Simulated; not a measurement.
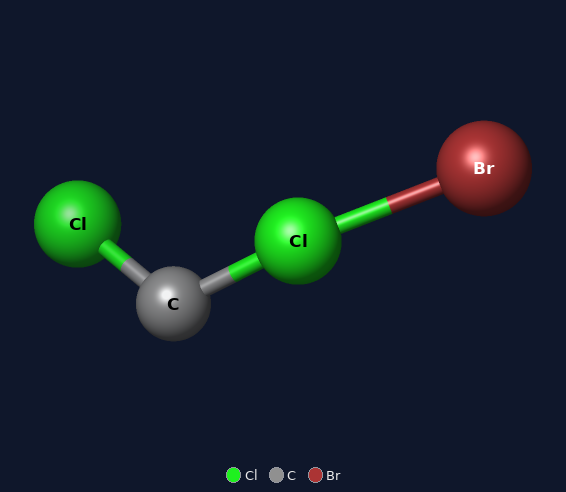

The structure as it stands in the input.

Input file:

```yaml
crystal:
  periodic: [false, false, false]
  atoms:
    - {symbol: Cl, position_ang: [1.230865, -0.398532, 1.041538]}
    - {symbol: C, position_ang: [-0.001124, -0.032351, 0.020912]}
    - {symbol: Cl, position_ang: [-1.281348, -1.051633, -0.104257]}
    - {symbol: Br, position_ang: [-2.521892, -2.791077, -0.707402]}
basis:
  gaussian: {orbitals: def2-SVP}
total_charge: 1
hamiltonian: {xc: pbe, dispersion: d4}
relax: {f_tol: 0.03, max_steps: 250}
```

It was started with:

```sh
dft run in.yaml --threads 2 --pin off --events-out ev --progress --plain --max-ram 4352MiB
```

Output (its end):

```
893 factors; their error is unknown
mean field -96076.92128363 eV, -3530.7617338973 hartree, gradient 2.1e-5 eV, S^2 0.000000; 3 other end points of the search recorded, 0 dependent functions left out
the calculation of the forces begins
reference -96076.92130825 eV, -3530.7617348018 hartree; 37, 37 occupied and 45, 45 virtual orbitals, 893 factors
Total energy: -96077.03599747 eV, -3530.7659495529 hartree
Atom 0 at     1.227161    -0.599638     1.008475 Å, force     0.014326    -0.018612     0.010817 eV/Å
Atom 1 at    -0.042536    -0.044012     0.195592 Å, force    -0.027037     0.014535    -0.015966 eV/Å
Atom 2 at    -1.394331    -0.714831    -0.422464 Å, force    -0.003653    -0.020008     0.000244 eV/Å
Atom 3 at    -2.363793    -2.915113    -0.530812 Å, force     0.016364     0.024084     0.004906 eV/Å
Dipole moment:     0.798887     0.639009     0.318300 e Å
```

The calculation behind this (4 atoms in its input) took 8.5 s (wall time) on 2 threads of Arm Neoverse V2. The host was shared with other jobs. The program was a development build.
